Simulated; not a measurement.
# Nudged elastic band of Ti$_{35}$O$_{72}$ (part 1 of 5)

The run: nudged elastic band of Ti$_{35}$O$_{72}$ (defect cell, 107 atoms in the cell). Method and program: DFT, PBEsol, PAW, plane waves.

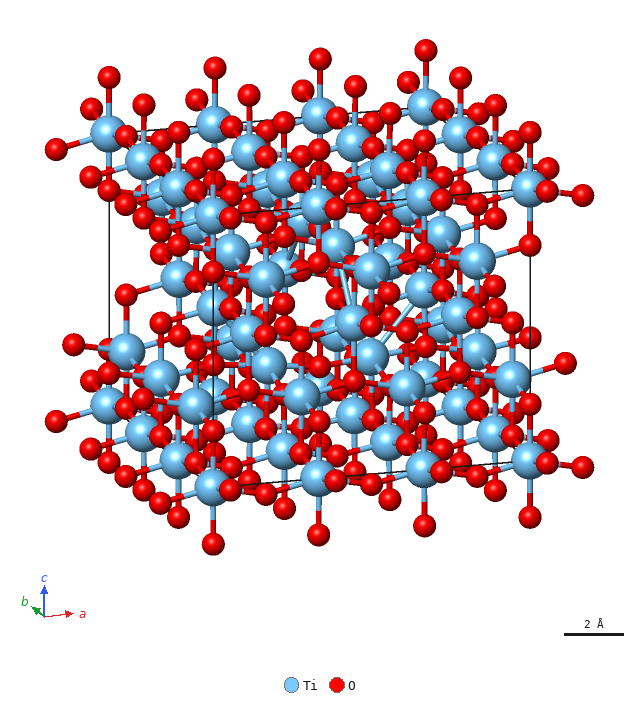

**Figure 1.** The input geometry (ball-and-stick view of the cell of the calculation, seen slightly off an axis; bonded neighbours outside the cell are drawn too). An atom can appear more than once, as a periodic image.

### Input file
```yaml
crystal:
  lattice:
    - [11.311282, 0.000005, -0.000027]
    - [0.000005, 11.311282, -0.000027]
    - [-0.000023, -0.000023, 9.548388]
  atoms:
    - { symbol: Ti, position: [0.999437, 0.999904, 0.999790] }
    - { symbol: Ti, position: [0.999555, 0.334228, 0.998622] }
    - { symbol: Ti, position: [0.999147, 0.665912, 0.998477] }
    - { symbol: Ti, position: [0.333475, 0.000376, 0.001084] }
    - { symbol: Ti, position: [0.334952, 0.335236, 0.999898] }
    - { symbol: Ti, position: [0.334361, 0.665165, 0.999814] }
    - { symbol: Ti, position: [0.665170, 0.999975, 0.000937] }
    - { symbol: Ti, position: [0.664134, 0.335439, 0.999742] }
    - { symbol: Ti, position: [0.664255, 0.664689, 0.999629] }
    - { symbol: Ti, position: [0.000115, 0.166812, 0.249047] }
    - { symbol: Ti, position: [0.999489, 0.499826, 0.251842] }
    - { symbol: Ti, position: [0.000018, 0.832414, 0.249308] }
    - { symbol: Ti, position: [0.333969, 0.166647, 0.251146] }
    - { symbol: Ti, position: [0.338241, 0.499586, 0.264507] }
    - { symbol: Ti, position: [0.334480, 0.832271, 0.251298] }
    - { symbol: Ti, position: [0.665975, 0.166551, 0.250852] }
    - { symbol: Ti, position: [0.660725, 0.499545, 0.264336] }
    - { symbol: Ti, position: [0.665720, 0.832097, 0.250892] }
    - { symbol: Ti, position: [0.167212, 0.999609, 0.750235] }
    - { symbol: Ti, position: [0.167414, 0.333962, 0.748702] }
    - { symbol: Ti, position: [0.167367, 0.665170, 0.748230] }
    - { symbol: Ti, position: [0.499779, 0.000083, 0.747599] }
    - { symbol: Ti, position: [0.499934, 0.338846, 0.735128] }
    - { symbol: Ti, position: [0.499919, 0.661344, 0.735005] }
    - { symbol: Ti, position: [0.832786, 0.999531, 0.750428] }
    - { symbol: Ti, position: [0.833006, 0.333635, 0.748652] }
    - { symbol: Ti, position: [0.832865, 0.665727, 0.748400] }
    - { symbol: Ti, position: [0.166071, 0.166945, 0.499840] }
    - { symbol: Ti, position: [0.169790, 0.500016, 0.494074] }
    - { symbol: Ti, position: [0.166066, 0.833347, 0.499671] }
    - { symbol: Ti, position: [0.499413, 0.170852, 0.504699] }
    - { symbol: Ti, position: [0.499432, 0.829781, 0.505351] }
    - { symbol: Ti, position: [0.832481, 0.166940, 0.499723] }
    - { symbol: Ti, position: [0.828791, 0.500086, 0.494824] }
    - { symbol: Ti, position: [0.832480, 0.833400, 0.499573] }
    - { symbol: O, position: [0.000052, 0.999695, 0.207512] }
    - { symbol: O, position: [0.000283, 0.332507, 0.206161] }
    - { symbol: O, position: [0.000057, 0.666880, 0.206420] }
    - { symbol: O, position: [0.334165, 0.999750, 0.208919] }
    - { symbol: O, position: [0.332501, 0.333172, 0.209271] }
    - { symbol: O, position: [0.332056, 0.666162, 0.209201] }
    - { symbol: O, position: [0.666450, 0.999604, 0.209082] }
    - { symbol: O, position: [0.668389, 0.333183, 0.209268] }
    - { symbol: O, position: [0.667942, 0.665811, 0.209055] }
    - { symbol: O, position: [0.999614, 0.165973, 0.456933] }
    - { symbol: O, position: [0.999469, 0.500430, 0.454110] }
    - { symbol: O, position: [0.999571, 0.834658, 0.456784] }
    - { symbol: O, position: [0.332298, 0.165456, 0.457803] }
    - { symbol: O, position: [0.328205, 0.501156, 0.453013] }
    - { symbol: O, position: [0.332272, 0.835582, 0.458004] }
    - { symbol: O, position: [0.666917, 0.165636, 0.457889] }
    - { symbol: O, position: [0.670880, 0.500846, 0.453073] }
    - { symbol: O, position: [0.666647, 0.835148, 0.458171] }
    - { symbol: O, position: [0.999429, 0.166368, 0.040809] }
    - { symbol: O, position: [0.998623, 0.499946, 0.037732] }
    - { symbol: O, position: [0.999359, 0.833202, 0.040925] }
    - { symbol: O, position: [0.331416, 0.166523, 0.042338] }
    - { symbol: O, position: [0.330439, 0.499909, 0.032728] }
    - { symbol: O, position: [0.331995, 0.833143, 0.042193] }
    - { symbol: O, position: [0.666755, 0.166365, 0.042204] }
    - { symbol: O, position: [0.668586, 0.499746, 0.032061] }
    - { symbol: O, position: [0.665974, 0.833059, 0.042434] }
    - { symbol: O, position: [0.999818, 0.999637, 0.791964] }
    - { symbol: O, position: [0.999949, 0.333197, 0.790383] }
    - { symbol: O, position: [0.999808, 0.665507, 0.790596] }
    - { symbol: O, position: [0.332636, 0.999716, 0.793032] }
    - { symbol: O, position: [0.333691, 0.331565, 0.790485] }
    - { symbol: O, position: [0.333351, 0.667657, 0.790310] }
    - { symbol: O, position: [0.667025, 0.999272, 0.793403] }
    - { symbol: O, position: [0.666353, 0.331379, 0.790177] }
    - { symbol: O, position: [0.666345, 0.667093, 0.790237] }
    - { symbol: O, position: [0.166180, 0.166365, 0.291420] }
    - { symbol: O, position: [0.164488, 0.499009, 0.285324] }
    - { symbol: O, position: [0.166380, 0.832204, 0.291236] }
    - { symbol: O, position: [0.499839, 0.167626, 0.291163] }
    - { symbol: O, position: [0.499725, 0.499013, 0.244795] }
    - { symbol: O, position: [0.499753, 0.830369, 0.291304] }
    - { symbol: O, position: [0.833237, 0.166471, 0.291272] }
    - { symbol: O, position: [0.834582, 0.498590, 0.285897] }
    - { symbol: O, position: [0.832983, 0.831849, 0.291455] }
    - { symbol: O, position: [0.166291, 0.999980, 0.958532] }
    - { symbol: O, position: [0.166430, 0.333517, 0.957069] }
    - { symbol: O, position: [0.166375, 0.667372, 0.957301] }
    - { symbol: O, position: [0.499539, 0.000794, 0.961772] }
    - { symbol: O, position: [0.499755, 0.330821, 0.967437] }
    - { symbol: O, position: [0.499577, 0.668987, 0.966866] }
    - { symbol: O, position: [0.833132, 0.000071, 0.958712] }
    - { symbol: O, position: [0.833160, 0.332617, 0.957269] }
    - { symbol: O, position: [0.832985, 0.667931, 0.957142] }
    - { symbol: O, position: [0.164836, 0.999982, 0.542727] }
    - { symbol: O, position: [0.164447, 0.332866, 0.541339] }
    - { symbol: O, position: [0.164104, 0.667235, 0.541455] }
    - { symbol: O, position: [0.498985, 0.000135, 0.545440] }
    - { symbol: O, position: [0.498353, 0.328750, 0.546402] }
    - { symbol: O, position: [0.498176, 0.671414, 0.546546] }
    - { symbol: O, position: [0.833454, 0.999946, 0.542604] }
    - { symbol: O, position: [0.834041, 0.332606, 0.541656] }
    - { symbol: O, position: [0.833928, 0.667218, 0.541714] }
    - { symbol: O, position: [0.167581, 0.166570, 0.708044] }
    - { symbol: O, position: [0.169159, 0.499803, 0.708147] }
    - { symbol: O, position: [0.167312, 0.833181, 0.708258] }
    - { symbol: O, position: [0.501237, 0.165011, 0.713622] }
    - { symbol: O, position: [0.500510, 0.499889, 0.754761] }
    - { symbol: O, position: [0.500624, 0.835103, 0.714185] }
    - { symbol: O, position: [0.833049, 0.166326, 0.708248] }
    - { symbol: O, position: [0.831997, 0.499735, 0.708330] }
    - { symbol: O, position: [0.833219, 0.833369, 0.708110] }
  symmetry: { detect: false }
kpoints:
  mp_grid: { grid: [1, 1, 1], shift: [0.25, 0.25, 0.25] }
hamiltonian:
  xc: pbesol
scf:
  occupations: { method: fermi_dirac, width: 0.01 }
neb:
  images: 5
  f_tol: 0.06
  max_iterations: 90
  relax_end_points: true
  final_atoms:
    - { symbol: Ti, position: [0.999437, 0.999904, 0.999790] }
    - { symbol: Ti, position: [0.999555, 0.334228, 0.998622] }
    - { symbol: Ti, position: [0.999147, 0.665912, 0.998477] }
    - { symbol: Ti, position: [0.333475, 0.000376, 0.001084] }
    - { symbol: Ti, position: [0.334952, 0.335236, 0.999898] }
    - { symbol: Ti, position: [0.334361, 0.665165, 0.999814] }
    - { symbol: Ti, position: [0.665170, 0.999975, 0.000937] }
    - { symbol: Ti, position: [0.664134, 0.335439, 0.999742] }
    - { symbol: Ti, position: [0.664255, 0.664689, 0.999629] }
    - { symbol: Ti, position: [0.000115, 0.166812, 0.249047] }
    - { symbol: Ti, position: [0.999489, 0.499826, 0.251842] }
    - { symbol: Ti, position: [0.000018, 0.832414, 0.249308] }
    - { symbol: Ti, position: [0.333969, 0.166647, 0.251146] }
    - { symbol: Ti, position: [0.338241, 0.499586, 0.264507] }
    - { symbol: Ti, position: [0.334480, 0.832271, 0.251298] }
    - { symbol: Ti, position: [0.665975, 0.166551, 0.250852] }
    - { symbol: Ti, position: [0.500000, 0.500000, 0.500000] }
    - { symbol: Ti, position: [0.665720, 0.832097, 0.250892] }
    - { symbol: Ti, position: [0.167212, 0.999609, 0.750235] }
    - { symbol: Ti, position: [0.167414, 0.333962, 0.748702] }
    - { symbol: Ti, position: [0.167367, 0.665170, 0.748230] }
    - { symbol: Ti, position: [0.499779, 0.000083, 0.747599] }
    - { symbol: Ti, position: [0.499934, 0.338846, 0.735128] }
    - { symbol: Ti, position: [0.499919, 0.661344, 0.735005] }
    - { symbol: Ti, position: [0.832786, 0.999531, 0.750428] }
    - { symbol: Ti, position: [0.833006, 0.333635, 0.748652] }
    - { symbol: Ti, position: [0.832865, 0.665727, 0.748400] }
    - { symbol: Ti, position: [0.166071, 0.166945, 0.499840] }
    - { symbol: Ti, position: [0.169790, 0.500016, 0.494074] }
    - { symbol: Ti, position: [0.166066, 0.833347, 0.499671] }
    - { symbol: Ti, position: [0.499413, 0.170852, 0.504699] }
    - { symbol: Ti, position: [0.499432, 0.829781, 0.505351] }
    - { symbol: Ti, position: [0.832481, 0.166940, 0.499723] }
    - { symbol: Ti, position: [0.828791, 0.500086, 0.494824] }
    - { symbol: Ti, position: [0.832480, 0.833400, 0.499573] }
    - { symbol: O, position: [0.000052, 0.999695, 0.207512] }
    - { symbol: O, position: [0.000283, 0.332507, 0.206161] }
    - { symbol: O, position: [0.000057, 0.666880, 0.206420] }
    - { symbol: O, position: [0.334165, 0.999750, 0.208919] }
    - { symbol: O, position: [0.332501, 0.333172, 0.209271] }
    - { symbol: O, position: [0.332056, 0.666162, 0.209201] }
    - { symbol: O, position: [0.666450, 0.999604, 0.209082] }
    - { symbol: O, position: [0.668389, 0.333183, 0.209268] }
    - { symbol: O, position: [0.667942, 0.665811, 0.209055] }
    - { symbol: O, position: [0.999614, 0.165973, 0.456933] }
    - { symbol: O, position: [0.999469, 0.500430, 0.454110] }
    - { symbol: O, position: [0.999571, 0.834658, 0.456784] }
    - { symbol: O, position: [0.332298, 0.165456, 0.457803] }
    - { symbol: O, position: [0.328205, 0.501156, 0.453013] }
    - { symbol: O, position: [0.332272, 0.835582, 0.458004] }
    - { symbol: O, position: [0.666917, 0.165636, 0.457889] }
    - { symbol: O, position: [0.670880, 0.500846, 0.453073] }
    - { symbol: O, position: [0.666647, 0.835148, 0.458171] }
    - { symbol: O, position: [0.999429, 0.166368, 0.040809] }
    - { symbol: O, position: [0.998623, 0.499946, 0.037732] }
    - { symbol: O, position: [0.999359, 0.833202, 0.040925] }
    - { symbol: O, position: [0.331416, 0.166523, 0.042338] }
    - { symbol: O, position: [0.330439, 0.499909, 0.032728] }
    - { symbol: O, position: [0.331995, 0.833143, 0.042193] }
    - { symbol: O, position: [0.666755, 0.166365, 0.042204] }
    - { symbol: O, position: [0.668586, 0.499746, 0.032061] }
    - { symbol: O, position: [0.665974, 0.833059, 0.042434] }
    - { symbol: O, position: [0.999818, 0.999637, 0.791964] }
    - { symbol: O, position: [0.999949, 0.333197, 0.790383] }
    - { symbol: O, position: [0.999808, 0.665507, 0.790596] }
    - { symbol: O, position: [0.332636, 0.999716, 0.793032] }
    - { symbol: O, position: [0.333691, 0.331565, 0.790485] }
    - { symbol: O, position: [0.333351, 0.667657, 0.790310] }
    - { symbol: O, position: [0.667025, 0.999272, 0.793403] }
    - { symbol: O, position: [0.666353, 0.331379, 0.790177] }
    - { symbol: O, position: [0.666345, 0.667093, 0.790237] }
    - { symbol: O, position: [0.166180, 0.166365, 0.291420] }
    - { symbol: O, position: [0.164488, 0.499009, 0.285324] }
    - { symbol: O, position: [0.166380, 0.832204, 0.291236] }
    - { symbol: O, position: [0.499839, 0.167626, 0.291163] }
    - { symbol: O, position: [0.499725, 0.499013, 0.244795] }
    - { symbol: O, position: [0.499753, 0.830369, 0.291304] }
    - { symbol: O, position: [0.833237, 0.166471, 0.291272] }
    - { symbol: O, position: [0.834582, 0.498590, 0.285897] }
    - { symbol: O, position: [0.832983, 0.831849, 0.291455] }
    - { symbol: O, position: [0.166291, 0.999980, 0.958532] }
    - { symbol: O, position: [0.166430, 0.333517, 0.957069] }
    - { symbol: O, position: [0.166375, 0.667372, 0.957301] }
    - { symbol: O, position: [0.499539, 0.000794, 0.961772] }
    - { symbol: O, position: [0.499755, 0.330821, 0.967437] }
    - { symbol: O, position: [0.499577, 0.668987, 0.966866] }
    - { symbol: O, position: [0.833132, 0.000071, 0.958712] }
    - { symbol: O, position: [0.833160, 0.332617, 0.957269] }
    - { symbol: O, position: [0.832985, 0.667931, 0.957142] }
    - { symbol: O, position: [0.164836, 0.999982, 0.542727] }
    - { symbol: O, position: [0.164447, 0.332866, 0.541339] }
    - { symbol: O, position: [0.164104, 0.667235, 0.541455] }
    - { symbol: O, position: [0.498985, 0.000135, 0.545440] }
    - { symbol: O, position: [0.498353, 0.328750, 0.546402] }
    - { symbol: O, position: [0.498176, 0.671414, 0.546546] }
    - { symbol: O, position: [0.833454, 0.999946, 0.542604] }
    - { symbol: O, position: [0.834041, 0.332606, 0.541656] }
    - { symbol: O, position: [0.833928, 0.667218, 0.541714] }
    - { symbol: O, position: [0.167581, 0.166570, 0.708044] }
    - { symbol: O, position: [0.169159, 0.499803, 0.708147] }
    - { symbol: O, position: [0.167312, 0.833181, 0.708258] }
    - { symbol: O, position: [0.501237, 0.165011, 0.713622] }
    - { symbol: O, position: [0.500510, 0.499889, 0.754761] }
    - { symbol: O, position: [0.500624, 0.835103, 0.714185] }
    - { symbol: O, position: [0.833049, 0.166326, 0.708248] }
    - { symbol: O, position: [0.831997, 0.499735, 0.708330] }
    - { symbol: O, position: [0.833219, 0.833369, 0.708110] }
```

Machine: 1 × NVIDIA H100 80GB HBM3, 4 threads of AMD EPYC, 45 GiB of memory available, shared host.

Command:
```bash
dft run in.yaml --threads 4 --pin off --max-ram 42750MiB --runs-dir r --events-out ev --progress --plain --backend cuda --devices 0, --max-vram 37GiB
```

### What the program printed
```
Pseudopotentials: kind: paw
Functional definition: PBEsol
  exchange = pbesol_x
  correlation = pbesol_c
parallel-image band execution: 3 concurrent image workers
NEB image 0
Crystal: 107 atoms, lattice volume = 1221.669 Å³
Basis set: ecut = 420 eV, 23803 PW (Γ), exchange–correlation on 160×160×128 points (8 copies of the dense FFT grid, shifted against one another)
Bands: 533, of which v1, the nominal top of the filled ones, is band 426 counted from 1 (425 counted from 0)
Symmetry: 1 space group operations
k-points: 1
Non-local potential: Ti, projectors of the file, l = 0: 3, l = 1: 2, l = 2: 3, l = 3: 1
Non-local potential: O, projectors of the file, l = 0: 2, l = 1: 2, l = 2: 1
PAW form: soft (Blöchl's): semilocal exchange-correlation on the pseudo side does not see the compensation charge
PAW frozen core: Ti, regenerated for the run's functional, and the local potential with it (the file was generated under x = pbe(κ = 0.804, μ = 0.2195149727645171), c = pbe(β = 0.06672455060314922))
PAW frozen core: O, regenerated for the run's functional, and the local potential with it (the file was generated under x = pbe(κ = 0.804, μ = 0.2195149727645171), c = pbe(β = 0.06672455060314922))
PAW one-centre angular grid: Ti, 590 points (default); XC on 64 Gauss nodes
PAW one-centre angular grid: O, 110 points (default); XC on 64 Gauss nodes
Initial density: superposition of atomic densities (neutral atoms: chi_scale 0, normalization atom), corrected by the library's trained network
Initial wavefunctions: pseudopotential atomic-orbital guess
Functional: x = pbesol(κ = 0.804, μ = 0.12345679012345678), c = pbesol(β = 0.046)
SCF iter   1: F=—  HF=-127107.263165 eV  |F-HF|=—  |Δ(HF+E_count)|=         —  Δρ=2.79e-2  dr2=1.67e1  ethr=1.77e-3  ⟨swp⟩=5.0  Hψ=1886  notcnv=0  defer=83
preconditioner: auto → LDOS  [metal: Δε(μ)=0.003 eV  Ē_g=9.547 eV  σ=0.010 eV  W_gap=0.08  n_scr=330 (ndim 8)  ℏωp=25.4 eV  f_vac=0.102  D(μ)=99.40/eV (n_scr^D=1162)  β→1.0]
SCF iter   2: F=—  HF=-127107.556240 eV  |F-HF|=—  |Δ(HF+E_count)|=   2.93e-1  Δρ=4.08e-2  dr2=1.73e1  ethr=1.77e-3  ⟨swp⟩=3.0  Hψ=837  notcnv=0  defer=98
preconditioner: auto → Resta (q_TF=auto, 2.569 Å⁻¹)  ε∞=7.5  [insulator: Δε(μ)=0.155 eV  Ē_g=9.997 eV  σ=0.010 eV  W_gap=1.00  n_scr=330 (ndim 8)  ℏωp=25.4 eV  f_vac=0.097  D(μ)=0.22/eV (n_scr^D=0)  ε∞_Penn≈7.5  β→0.5]
SCF iter   3: F=—  HF=-127105.782932 eV  |F-HF|=—  |Δ(HF+E_count)|=    1.77e0  Δρ=1.76e-2  dr2=4.59e0  ethr=1.77e-3  ⟨swp⟩=2.0  Hψ=658  notcnv=0  defer=98
SCF iter   4: F=—  HF=-127105.370923 eV  |F-HF|=—  |Δ(HF+E_count)|=   4.12e-1  Δρ=6.81e-3  dr2=5.71e-1  ethr=5.39e-4  ⟨swp⟩=4.0  Hψ=668  notcnv=0  defer=98
SCF iter   5: F=—  HF=-127105.357276 eV  |F-HF|=—  |Δ(HF+E_count)|=   1.36e-2  Δρ=5.93e-3  dr2=6.18e-1  ethr=6.71e-5  ⟨swp⟩=3.0  Hψ=623  notcnv=0  defer=96
SCF iter   6: F=—  HF=-127105.350351 eV  |F-HF|=—  |Δ(HF+E_count)|=   6.92e-3  Δρ=5.07e-3  dr2=5.46e-1  ethr=6.71e-5  ⟨swp⟩=2.0  Hψ=468  notcnv=0  defer=96
SCF iter   7: F=—  HF=-127105.339716 eV  |F-HF|=—  |Δ(HF+E_count)|=   1.06e-2  Δρ=2.40e-3  dr2=1.07e-1  ethr=6.41e-5  ⟨swp⟩=1.0  Hψ=437  notcnv=0  defer=96
SCF iter   8: F=—  HF=-127105.340283 eV  |F-HF|=—  |Δ(HF+E_count)|=   5.67e-4  Δρ=1.37e-3  dr2=3.86e-2  ethr=1.25e-5  ⟨swp⟩=2.0  Hψ=463  notcnv=0  defer=96
SCF iter   9: F=—  HF=-127105.343766 eV  |F-HF|=—  |Δ(HF+E_count)|=   3.48e-3  Δρ=4.77e-4  dr2=3.53e-3  ethr=4.53e-6  ⟨swp⟩=1.0  Hψ=437  notcnv=0  defer=96
SCF iter  10: F=—  HF=-127105.327808 eV  |F-HF|=—  |Δ(HF+E_count)|=   1.60e-2  Δρ=3.33e-4  dr2=1.72e-3  ethr=4.15e-7  ⟨swp⟩=2.0  Hψ=471  notcnv=0  defer=96
SCF iter  11: F=—  HF=-127105.331906 eV  |F-HF|=—  |Δ(HF+E_count)|=   4.10e-3  Δρ=2.10e-4  dr2=6.88e-4  ethr=2.02e-7  ⟨swp⟩=2.0  Hψ=657  notcnv=0  defer=96
SCF iter  12: F=—  HF=-127105.327948 eV  |F-HF|=—  |Δ(HF+E_count)|=   3.96e-3  Δρ=9.44e-5  dr2=1.38e-4  ethr=8.07e-8  ⟨swp⟩=2.0  Hψ=456  notcnv=0  defer=96
SCF iter  13: F=—  HF=-127105.327983 eV  |F-HF|=—  |Δ(HF+E_count)|=   3.47e-5  Δρ=5.66e-5  dr2=4.22e-5  ethr=1.62e-8  ⟨swp⟩=2.0  Hψ=442  notcnv=0  defer=96
SCF iter  14: F=—  HF=-127105.335836 eV  |F-HF|=—  |Δ(HF+E_count)|=   7.85e-3  Δρ=4.87e-5  dr2=3.19e-5  ethr=4.95e-9  ⟨swp⟩=2.0  Hψ=959  notcnv=0  defer=96
SCF iter  15: F=—  HF=-127105.335842 eV  |F-HF|=—  |Δ(HF+E_count)|=   6.17e-6  Δρ=7.45e-5  dr2=1.02e-4  ethr=3.74e-9  ⟨swp⟩=2.0  Hψ=656  notcnv=0  defer=96  recentre
SCF iter  16: F=—  HF=-127105.335840 eV  |F-HF|=—  |Δ(HF+E_count)|=   1.96e-6  Δρ=2.37e-5  dr2=9.19e-6  ethr=3.74e-9  ⟨swp⟩=2.0  Hψ=456  notcnv=0  defer=96
SCF iter  17: F=—  HF=-127105.335841 eV  |F-HF|=—  |Δ(HF+E_count)|=   1.22e-6  Δρ=1.62e-5  dr2=4.30e-6  ethr=1.08e-9  ⟨swp⟩=2.0  Hψ=438  notcnv=0  defer=96
SCF iter  18: F=—  HF=-127105.335841 eV  |F-HF|=—  |Δ(HF+E_count)|=   2.43e-7  Δρ=2.04e-5  dr2=8.12e-6  ethr=5.04e-10  ⟨swp⟩=2.0  Hψ=469  notcnv=0  defer=96
SCF iter  19: F=—  HF=-127105.335841 eV  |F-HF|=—  |Δ(HF+E_count)|=   4.07e-8  Δρ=4.73e-6  dr2=2.41e-7  ethr=5.04e-10  ⟨swp⟩=1.0  Hψ=437  notcnv=0  defer=96
SCF iter  20: F=-127105.335842 eV  HF=-127105.335842 eV  |F-HF|=1.73e-8  |Δ(HF+E_count)|=   1.18e-7  Δρ=2.61e-6  dr2=8.91e-8  ethr=1.17e-11  ⟨swp⟩=3.0  Hψ=1390  notcnv=0
NSCF: frozen V_eff on 1 k-points
NEB image 6
preconditioner: auto → LDOS  [metal: Δε(μ)=0.014 eV  Ē_g=9.484 eV  σ=0.010 eV  W_gap=0.33  n_scr=330 (ndim 8)  ℏωp=25.4 eV  f_vac=0.098  D(μ)=114.43/eV (n_scr^D=1452)  β→1.0]
NSCF: frozen V_eff on 1 k-points
NEB end point (image 0): max|allowed force component| = 2.987e-2 eV/Å (the criterion of neb.relax_end_points is 1.200e-2)
NEB end point (image 6): max|allowed force component| = 4.455e0 eV/Å (the criterion of neb.relax_end_points is 1.200e-2)
NEB image 0, for its relaxation
Initial density: handed on by an earlier stage of this run
Initial wavefunctions: those handed on with the density
preconditioner: auto → LDOS  [insulator: Δε(μ)=0.035 eV  Ē_g=9.673 eV  σ=0.010 eV  W_gap=0.71  n_scr=330 (ndim 8)  ℏωp=25.4 eV  f_vac=0.097  D(μ)=50.35/eV (n_scr^D=412)  ε∞_Penn≈7.9  β→1.0]
```

Time and hardware: the PBEsol path search behind this (107 atoms in its input) needed 20 min on one NVIDIA H100 GPU, with 4 threads of AMD EPYC 7R13. The machine was shared, and the program was a development build.
